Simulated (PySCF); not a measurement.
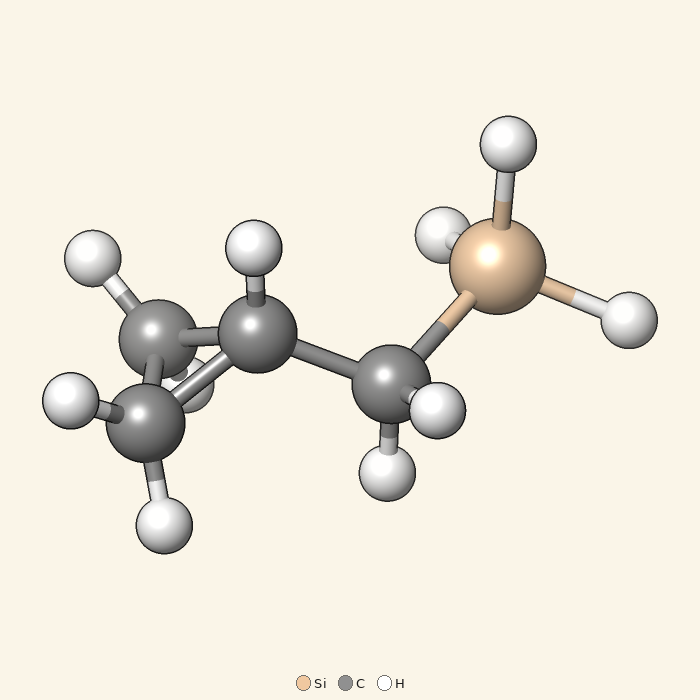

The computed structure is the end point of a PBE0-D3(BJ)/def2-SVP optimisation. No frequency run is at hand to confirm it as a minimum. Method: B3LYP/def2-TZVP, gas phase (PySCF 2.14.0).

### What is the LUMO energy (Kohn–Sham orbital)?

0.57 eV.

### Estimate the HOMO energy (Kohn–Sham orbital).

−7.44 eV.

### Give the dipole moment at this level.

0.82 D.

Timing: the B3LYP/def2-TZVP indirect spin-spin coupling run behind this took 35 s (wall time) on one thread of Arm Neoverse V2. Shared host.
